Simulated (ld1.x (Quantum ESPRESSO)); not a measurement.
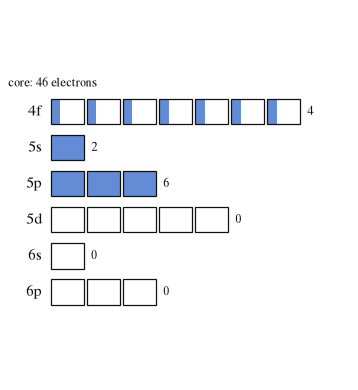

The valence shells of the reference configuration: a box for each of the 2l + 1 orbitals, shaded by the share of the shell that is filled, with the electron count at the right.

# Pseudopotential generation for Pm (part 1 of 2)

- system: promethium (Pm, Z = 61), core [Kr] 4d10, reference valence 4f4 5s2 5p6 5d0 6s0 6p0 (an ion of charge +3), valence charge 15.
- method: RRKJ potential, LDA (PZ), scalar-relativistic, made with ld1.x (Quantum ESPRESSO) 7.5

### Input file
```
 &input
   title='Pm', zed=61., rel=1, dft='PZ', iswitch=3,
   config='[Xe] 4f4 5d0 6s0 6p0',
   nld=4, rlderiv=2.60, eminld=-7.0, emaxld=5.0, deld=0.02
 /
 &inputp
   pseudotype=2, tm=.false., rho0=0.001, lloc=-1, rcloc=1.95,
   nlcc=.false.,
   file_pseudopw='Pm.UPF', file_wfcaegen='ae.wfc', file_wfcncgen='nc.wfc', file_beta='beta', file_chi='chi'
 /
4
5S  1  0   2.00   0.00  1.80  1.80  0.0
5P  2  1   6.00   0.00  2.40  2.40  0.0
5D  3  2   0.00   0.00  2.20  2.20  0.0
4F  4  3   4.00   0.00  1.35  1.35  0.0
 &test
   configts(1)='4f4 5s2 5p6 5d0 6s0 6p0'
 /
```

### Input of the test run
```
 &input
   title='Pm', zed=61., rel=1, dft='PZ', iswitch=2,
   config='[Xe] 4f4 5d0 6s0 6p0'
 /
 &test
   file_pseudo='Pm.UPF', nconf=10,
   configts(1)='4f4 5s2 5p6 5d0 6s0 6p0',
   configts(2)='4f5 5s2 5p6 5d0 6s2 6p0',
   configts(3)='4f5 5s2 5p6 5d0 6s1 6p0',
   configts(4)='4f5 5s2 5p6 5d0 6s0 6p0',
   configts(5)='4f4 5s2 5p6 5d1 6s1 6p0',
   configts(6)='4f5 5s2 5p6 5d0.5 6s1.5 6p0',
   configts(7)='4f5 5s2 5p6 5d1 6s1 6p0',
   configts(8)='4f5 5s2 5p6 5d0 6s1 6p1',
   configts(9)='4f4 5s2 5p6 5d0 6s0 6p0', lsdts(9)=1,
   configts(10)='4f5 5s2 5p6 5d0 6s2 6p0', lsdts(10)=1
 /
```

Hardware: 1 CPU thread, shared host.

Command:
```bash
ld1.x < Pm.in > Pm.out
```

### Output
```
     Program LD1 v.7.5
     --------------------------- All-electron run ----------------------------

     Pm
     scalar relativistic calculation

     atomic number is 61.00
     dft =PZ   lsd =0 sic =0 latt =0  beta=0.20 tr2=1.0E-14
     Exchange-correlation= PZ
                           (   1   1   0   0   0   0   0)
     mesh =1259 r(mesh) = 100.89962 a.u. xmin = -7.00 dx = 0.01250
     1 Ry =  13.60569312 eV, c = 137.03599908

     n l     nl                  e(Ry)          e(Ha)          e(eV)
     1 0     1S 1( 2.00)     -3308.2369     -1654.1185    -45010.8560
     2 0     2S 1( 2.00)      -539.8821      -269.9411     -7345.4704
     2 1     2P 1( 6.00)      -482.5882      -241.2941     -6565.9471
     3 0     3S 1( 2.00)      -119.5375       -59.7688     -1626.3907
     3 1     3P 1( 6.00)      -101.5475       -50.7738     -1381.6247
     4 0     4S 1( 2.00)       -25.5740       -12.7870      -347.9526
     4 1     4P 1( 6.00)       -19.6556        -9.8278      -267.4276
     3 2     3D 1(10.00)       -76.8290       -38.4145     -1045.3121
     5 0     5S 1( 2.00)        -5.1090        -2.5545       -69.5110
     5 1     5P 1( 6.00)        -3.6186        -1.8093       -49.2341
     4 2     4D 1(10.00)       -11.2909        -5.6455      -153.6210
     4 3     4F 1( 4.00)        -2.3509        -1.1754       -31.9852
     5 2     5D 1( 0.00)        -1.7984        -0.8992       -24.4686
     6 0     6S 1( 0.00)        -1.5908        -0.7954       -21.6444
     6 1     6P 1( 0.00)        -1.2136        -0.6068       -16.5125

     final scf error:  4.2E-15 reached in  32 iterations

     Etot =  -20024.041828 Ry,  -10012.020914 Ha, -272440.968198 eV

     Ekin =   21354.309217 Ry,   10677.154608 Ha,  290540.178056 eV
     Encl =  -48573.716192 Ry,  -24286.858096 Ha, -660879.076350 eV
     Eh   =    7636.499326 Ry,    3818.249663 Ha,  103899.866357 eV
     Exc  =    -441.134179 Ry,    -220.567089 Ha,   -6001.936261 eV

     normalization and overlap integrals

     s(1S/1S) =  1.000000  <r> =   0.0232  <r2> =    0.0007  r(max) =   0.0148
     s(2S/2S) =  1.000000  <r> =   0.0990  <r2> =    0.0116  r(max) =   0.0843
     s(2P/2P) =  1.000000  <r> =   0.0871  <r2> =    0.0093  r(max) =   0.0673
     s(3S/3S) =  1.000000  <r> =   0.2609  <r2> =    0.0777  r(max) =   0.2379
     s(3P/3P) =  1.000000  <r> =   0.2590  <r2> =    0.0778  r(max) =   0.2350
     s(4S/4S) =  1.000000  <r> =   0.5923  <r2> =    0.3960  r(max) =   0.5497
     s(4P/4P) =  1.000000  <r> =   0.6268  <r2> =    0.4468  r(max) =   0.5779
     s(3D/3D) =  1.000000  <r> =   0.2364  <r2> =    0.0657  r(max) =   0.1924
     s(5S/5S) =  1.000000  <r> =   1.4037  <r2> =    2.2106  r(max) =   1.2701
     s(5P/5P) =  1.000000  <r> =   1.6123  <r2> =    2.9322  r(max) =   1.4214
     s(4D/4D) =  1.000000  <r> =   0.6852  <r2> =    0.5446  r(max) =   0.6000
     s(4F/4F) =  1.000000  <r> =   0.9356  <r2> =    1.1251  r(max) =   0.6229
     s(5D/5D) =  1.000000  <r> =   2.2251  <r2> =    5.6526  r(max) =   1.8948
     s(6S/6S) =  1.000000  <r> =   3.1919  <r2> =   11.3419  r(max) =   2.9717
     s(6P/6P) =  1.000000  <r> =   3.7522  <r2> =   15.7249  r(max) =   3.4960

     ------------------------ End of All-electron run ------------------------

     --------------------- Generating NC pseudopotential ---------------------

      Generating local potential from pseudized AE potential:
      Matching radius rcloc =   1.9500

      Local pseudo, rcloc= 1.943 Estimated cut-off energy=     6.17 Ry

      Wfc   5S  rcut= 1.802  Estimated cut-off energy=       15.94 Ry
      Using 4 Bessel functions for this wfc, rho(0) = 0.001
      This function has    0 nodes for 0 < r <    1.802

      Wfc   5P  rcut= 2.373  Estimated cut-off energy=       32.64 Ry
      This function has    0 nodes for 0 < r <    2.373

      Wfc   5D  rcut= 2.201  Estimated cut-off energy=       47.87 Ry
      This function has    0 nodes for 0 < r <    2.201

      Wfc   4F  rcut= 1.335  Estimated cut-off energy=      166.54 Ry
      This function has    0 nodes for 0 < r <    1.335

     ------------------- End of pseudopotential generation -------------------

     --------------------------- All-electron run ----------------------------

     Pm
     scalar relativistic calculation

     atomic number is 61.00
     dft =PZ   lsd =0 sic =0 latt =0  beta=0.20 tr2=1.0E-14
     Exchange-correlation= PZ
                           (   1   1   0   0   0   0   0)
     mesh =1259 r(mesh) = 100.89962 a.u. xmin = -7.00 dx = 0.01250
     1 Ry =  13.60569312 eV, c = 137.03599908

     n l     nl                  e(Ry)          e(Ha)          e(eV)
     1 0     1S 1( 2.00)     -3308.2369     -1654.1185    -45010.8560
     2 0     2S 1( 2.00)      -539.8821      -269.9411     -7345.4704
     2 1     2P 1( 6.00)      -482.5882      -241.2941     -6565.9471
     3 0     3S 1( 2.00)      -119.5375       -59.7688     -1626.3907
     3 1     3P 1( 6.00)      -101.5475       -50.7738     -1381.6247
     4 0     4S 1( 2.00)       -25.5740       -12.7870      -347.9526
     4 1     4P 1( 6.00)       -19.6556        -9.8278      -267.4276
     3 2     3D 1(10.00)       -76.8290       -38.4145     -1045.3121
     5 0     5S 1( 2.00)        -5.1090        -2.5545       -69.5110
     5 1     5P 1( 6.00)        -3.6186        -1.8093       -49.2341
     4 2     4D 1(10.00)       -11.2909        -5.6455      -153.6210
     4 3     4F 1( 4.00)        -2.3509        -1.1754       -31.9852
     5 2     5D 1( 0.00)        -1.7984        -0.8992       -24.4686
     6 0     6S 1( 0.00)        -1.5908        -0.7954       -21.6444
     6 1     6P 1( 0.00)        -1.2136        -0.6068       -16.5125

     final scf error:  4.2E-15 reached in  32 iterations

     Etot =  -20024.041828 Ry,  -10012.020914 Ha, -272440.968198 eV

     Ekin =   21354.309217 Ry,   10677.154608 Ha,  290540.178056 eV
     Encl =  -48573.716192 Ry,  -24286.858096 Ha, -660879.076350 eV
     Eh   =    7636.499326 Ry,    3818.249663 Ha,  103899.866357 eV
     Exc  =    -441.134179 Ry,    -220.567089 Ha,   -6001.936261 eV

     normalization and overlap integrals

     s(1S/1S) =  1.000000  <r> =   0.0232  <r2> =    0.0007  r(max) =   0.0148
     s(2S/2S) =  1.000000  <r> =   0.0990  <r2> =    0.0116  r(max) =   0.0843
     s(2P/2P) =  1.000000  <r> =   0.0871  <r2> =    0.0093  r(max) =   0.0673
     s(3S/3S) =  1.000000  <r> =   0.2609  <r2> =    0.0777  r(max) =   0.2379
     s(3P/3P) =  1.000000  <r> =   0.2590  <r2> =    0.0778  r(max) =   0.2350
     s(4S/4S) =  1.000000  <r> =   0.5923  <r2> =    0.3960  r(max) =   0.5497
     s(4P/4P) =  1.000000  <r> =   0.6268  <r2> =    0.4468  r(max) =   0.5779
     s(3D/3D) =  1.000000  <r> =   0.2364  <r2> =    0.0657  r(max) =   0.1924
     s(5S/5S) =  1.000000  <r> =   1.4037  <r2> =    2.2106  r(max) =   1.2701
     s(5P/5P) =  1.000000  <r> =   1.6123  <r2> =    2.9322  r(max) =   1.4214
     s(4D/4D) =  1.000000  <r> =   0.6852  <r2> =    0.5446  r(max) =   0.6000
     s(4F/4F) =  1.000000  <r> =   0.9356  <r2> =    1.1251  r(max) =   0.6229
     s(5D/5D) =  1.000000  <r> =   2.2251  <r2> =    5.6526  r(max) =   1.8948
     s(6S/6S) =  1.000000  <r> =   3.1919  <r2> =   11.3419  r(max) =   2.9717
     s(6P/6P) =  1.000000  <r> =   3.7522  <r2> =   15.7249  r(max) =   3.4960

     ------------------------ End of All-electron run ------------------------

     Computing logarithmic derivative in   2.60621
     Computing logarithmic derivative in   2.60621
     Computing the partial wave expansion
     R is outside the sphere for l=    0 j= 0.00
     R is outside the sphere for l=    1 j= 0.00
     R is outside the sphere for l=    2 j= 0.00
     R is outside the sphere for l=    3 j= 0.00

     ---------------------- Testing the pseudopotential ----------------------

     Pm
     scalar relativistic calculation

     atomic number is 61.00   valence charge is 15.00
     dft =PZ   lsd =0 sic =0 latt =0  beta=0.20 tr2=1.0E-14
     mesh =1259 r(mesh) = 100.89962 xmin = -7.00 dx = 0.01250

     n l     nl             e AE (Ry)        e PS (Ry)    De AE-PS (Ry)
     4 3     4F   1( 4.00)       -2.35087       -2.35087        0.00000
     1 0     5S   1( 2.00)       -5.10897       -5.10897        0.00000
     2 1     5P   1( 6.00)       -3.61864       -3.61864        0.00000
     3 2     5D   1( 0.00)       -1.79841       -1.79841        0.00000
     2 0     6S   1( 0.00)       -1.59084       -1.58847       -0.00236
     3 1     6P   1( 0.00)       -1.21365       -1.22575        0.01211  !

     eps = 6.1E-15  iter =  3

     Etot =  -20024.041828 Ry,  -10012.020914 Ha, -272440.968198 eV
     Etotps =  -131.526694 Ry,     -65.763347 Ha,   -1789.511834 eV

     Ekin =     105.905022 Ry,      52.952511 Ha,    1440.911223 eV
     Encl =    -268.944035 Ry,    -134.472017 Ha,   -3659.170002 eV
     Ehrt =      94.503384 Ry,      47.251692 Ha,    1285.784037 eV
     Ecxc =     -13.852687 Ry,      -6.926344 Ha,    -188.475411 eV
     Epseu=     -49.138377 Ry,     -24.569189 Ha,    -668.561681 eV

     ---------------------- End of pseudopotential test ----------------------
```

### Output of the test run (extracts)
```
     ---------------------- Testing the pseudopotential ----------------------

     Pm
     scalar relativistic calculation

     atomic number is 61.00   valence charge is 15.00
     dft =PZ   lsd =0 sic =0 latt =0  beta=0.20 tr2=1.0E-14
     mesh =1259 r(mesh) = 100.89962 xmin = -7.00 dx = 0.01250

     n l     nl             e AE (Ry)        e PS (Ry)    De AE-PS (Ry)
     4 3     4F   1( 4.00)       -2.35087       -2.35087        0.00000
     1 0     5S   1( 2.00)       -5.10897       -5.10897        0.00000
     2 1     5P   1( 6.00)       -3.61864       -3.61864       -0.00000
     3 2     5D   1( 0.00)       -1.79841       -1.79841        0.00000
     2 0     6S   1( 0.00)       -1.59084       -1.58847       -0.00236
     3 1     6P   1( 0.00)       -1.21365       -1.22575        0.01211  !

     eps = 1.0E-15  iter = 12

     Etot =  -20024.041828 Ry,  -10012.020914 Ha, -272440.968198 eV
     Etotps =  -131.526691 Ry,     -65.763346 Ha,   -1789.511802 eV

     Ekin =     105.905024 Ry,      52.952512 Ha,    1440.911260 eV
     Encl =    -268.944034 Ry,    -134.472017 Ha,   -3659.169997 eV
     Ehrt =      94.503383 Ry,      47.251692 Ha,    1285.784034 eV
     Ecxc =     -13.852687 Ry,      -6.926344 Ha,    -188.475411 eV
     Epseu=     -49.138378 Ry,     -24.569189 Ha,    -668.561688 eV

     ---------------------- End of pseudopotential test ----------------------

     ---------------------- Testing the pseudopotential ----------------------

     Pm
     scalar relativistic calculation

     atomic number is 61.00   valence charge is 15.00
     dft =PZ   lsd =0 sic =0 latt =0  beta=0.20 tr2=1.0E-14
     mesh =1259 r(mesh) = 100.89962 xmin = -7.00 dx = 0.01250

     n l     nl             e AE (Ry)        e PS (Ry)    De AE-PS (Ry)
     4 3     4F   1( 5.00)       -0.17220       -0.18188        0.00969  !
     1 0     5S   1( 2.00)       -3.08577       -3.08603        0.00025
     2 1     5P   1( 6.00)       -1.67217       -1.66820       -0.00396
     3 2     5D   1( 0.00)       -0.14342       -0.14693        0.00350
     2 0     6S   1( 2.00)       -0.27067       -0.27011       -0.00056
     3 1     6P   1( 0.00)       -0.09318       -0.09391        0.00073

     eps = 4.8E-15  iter = 20

     Etot =  -20027.035122 Ry,  -10013.517561 Ha, -272481.694040 eV
     Etotps =  -134.523610 Ry,     -67.261805 Ha,   -1830.286959 eV
     dEtot_ae =      -2.993294 Ry
     dEtot_ps =      -2.996919 Ry,   Delta E=       0.003625 Ry

     Ekin =     119.251879 Ry,      59.625940 Ha,    1622.504475 eV
     Encl =    -301.989854 Ry,    -150.994927 Ha,   -4108.781275 eV
     Ehrt =     121.746048 Ry,      60.873024 Ha,    1656.439374 eV
     Ecxc =     -15.615814 Ry,      -7.807907 Ha,    -212.463972 eV
     Epseu=     -57.915870 Ry,     -28.957935 Ha,    -787.985560 eV

     ---------------------- End of pseudopotential test ----------------------

     ---------------------- Testing the pseudopotential ----------------------

     Pm
     scalar relativistic calculation

     atomic number is 61.00   valence charge is 15.00
     dft =PZ   lsd =0 sic =0 latt =0  beta=0.20 tr2=1.0E-14
     mesh =1259 r(mesh) = 100.89962 xmin = -7.00 dx = 0.01250

     n l     nl             e AE (Ry)        e PS (Ry)    De AE-PS (Ry)
     4 3     4F   1( 5.00)       -0.61916       -0.62937        0.01020  !
     1 0     5S   1( 2.00)       -3.53767       -3.53781        0.00014
     2 1     5P   1( 6.00)       -2.12239       -2.11816       -0.00423
     3 2     5D   1( 0.00)       -0.55088       -0.55504        0.00416
     2 0     6S   1( 1.00)       -0.62990       -0.62883       -0.00107
     3 1     6P   1( 0.00)       -0.39810       -0.39935        0.00125

     eps = 4.6E-15  iter = 18

     Etot =  -20026.588654 Ry,  -10013.294327 Ha, -272475.619521 eV
     Etotps =  -134.077793 Ry,     -67.038896 Ha,   -1824.221306 eV
     dEtot_ae =      -2.546825 Ry
     dEtot_ps =      -2.551102 Ry,   Delta E=       0.004276 Ry

     Ekin =     119.523021 Ry,      59.761511 Ha,    1626.193545 eV
     Encl =    -295.257403 Ry,    -147.628702 Ha,   -4017.181621 eV
     Ehrt =     115.283576 Ry,      57.641788 Ha,    1568.512951 eV
     Ecxc =     -15.324540 Ry,      -7.662270 Ha,    -208.500990 eV
     Epseu=     -58.302446 Ry,     -29.151223 Ha,    -793.245191 eV

     ---------------------- End of pseudopotential test ----------------------

     ---------------------- Testing the pseudopotential ----------------------

     Pm
     scalar relativistic calculation

     atomic number is 61.00   valence charge is 15.00
     dft =PZ   lsd =0 sic =0 latt =0  beta=0.20 tr2=1.0E-14
     mesh =1259 r(mesh) = 100.89962 xmin = -7.00 dx = 0.01250

     n l     nl             e AE (Ry)        e PS (Ry)    De AE-PS (Ry)
     4 3     4F   1( 5.00)       -1.13756       -1.14837        0.01081  !
     1 0     5S   1( 2.00)       -4.06224       -4.06210       -0.00014
     2 1     5P   1( 6.00)       -2.64241       -2.63772       -0.00469
     3 2     5D   1( 0.00)       -1.01118       -1.01605        0.00487
     2 0     6S   1( 0.00)       -0.99993       -0.99783       -0.00210
     3 1     6P   1( 0.00)       -0.70493       -0.70692        0.00198

     eps = 7.2E-15  iter = 17

     Etot =  -20025.769583 Ry,  -10012.884792 Ha, -272464.475501 eV
     Etotps =  -133.259890 Ry,     -66.629945 Ha,   -1813.093169 eV
     dEtot_ae =      -1.727755 Ry
     dEtot_ps =      -1.733199 Ry,   Delta E=       0.005444 Ry

     Ekin =     119.826788 Ry,      59.913394 Ha,    1630.326500 eV
     Encl =    -287.431893 Ry,    -143.715946 Ha,   -3910.710124 eV
     Ehrt =     108.243775 Ry,      54.121887 Ha,    1472.731578 eV
     Ecxc =     -15.025352 Ry,      -7.512676 Ha,    -204.430322 eV
     Epseu=     -58.873208 Ry,     -29.436604 Ha,    -801.010802 eV

     ---------------------- End of pseudopotential test ----------------------

     ---------------------- Testing the pseudopotential ----------------------

     Pm
     scalar relativistic calculation

     atomic number is 61.00   valence charge is 15.00
     dft =PZ   lsd =0 sic =0 latt =0  beta=0.20 tr2=1.0E-14
     mesh =1259 r(mesh) = 100.89962 xmin = -7.00 dx = 0.01250

     n l     nl             e AE (Ry)        e PS (Ry)    De AE-PS (Ry)
     4 3     4F   1( 4.00)       -1.02235       -1.02974        0.00738  !
     1 0     5S   1( 2.00)       -3.78927       -3.79210        0.00283
     2 1     5P   1( 6.00)       -2.32443       -2.32647        0.00204
     3 2     5D   1( 1.00)       -0.64429       -0.64468        0.00039
     2 0     6S   1( 1.00)       -0.67324       -0.67243       -0.00080
     3 1     6P   1( 0.00)       -0.42346       -0.42727        0.00381

     eps = 8.5E-15  iter = 15

     Etot =  -20026.369675 Ry,  -10013.184837 Ha, -272472.640160 eV
     Etotps =  -133.853774 Ry,     -66.926887 Ha,   -1821.173370 eV
     dEtot_ae =      -2.327846 Ry
     dEtot_ps =      -2.327082 Ry,   Delta E=      -0.000764 Ry

     Ekin =     106.840216 Ry,      53.420108 Ha,    1453.635191 eV
     Encl =    -288.925626 Ry,    -144.462813 Ha,   -3931.033406 eV
     Ehrt =     111.482099 Ry,      55.741049 Ha,    1516.791225 eV
     Ecxc =     -14.831018 Ry,      -7.415509 Ha,    -201.786281 eV
     Epseu=     -48.419444 Ry,     -24.209722 Ha,    -658.780099 eV

     ---------------------- End of pseudopotential test ----------------------

     ---------------------- Testing the pseudopotential ----------------------

     Pm
     scalar relativistic calculation

     atomic number is 61.00   valence charge is 15.00
     dft =PZ   lsd =0 sic =0 latt =0  beta=0.20 tr2=1.0E-14
     mesh =1259 r(mesh) = 100.89962 xmin = -7.00 dx = 0.01250

     n l     nl             e AE (Ry)        e PS (Ry)    De AE-PS (Ry)
     4 3     4F   1( 5.00)       -0.12812       -0.13701        0.00890  !
     1 0     5S   1( 2.00)       -3.03812       -3.03662       -0.00150
     2 1     5P   1( 6.00)       -1.62717       -1.62167       -0.00549  !
     3 2     5D   1( 0.50)       -0.11756       -0.11965        0.00208
     2 0     6S   1( 1.50)       -0.25519       -0.25406       -0.00113
     3 1     6P   1( 0.00)       -0.08589       -0.08618        0.00029

     eps = 5.5E-15  iter = 18

     Etot =  -20026.968813 Ry,  -10013.484406 Ha, -272480.791853 eV
     Etotps =  -134.459077 Ry,     -67.229538 Ha,   -1829.408933 eV
     dEtot_ae =      -2.926985 Ry
     dEtot_ps =      -2.932385 Ry,   Delta E=       0.005400 Ry

     Ekin =     119.282741 Ry,      59.641370 Ha,    1622.924365 eV
     Encl =    -302.692711 Ry,    -151.346355 Ha,   -4118.344130 eV
     Ehrt =     122.401039 Ry,      61.200519 Ha,    1665.350971 eV
     Ecxc =     -15.673767 Ry,      -7.836884 Ha,    -213.252466 eV
     Epseu=     -57.776378 Ry,     -28.888189 Ha,    -786.087673 eV

     ---------------------- End of pseudopotential test ----------------------
```

(Continued in part 2.) Outcome of the run: generated.

Cost: the calculation behind this needed 3.4 s of wall time on one thread (processor not recorded).
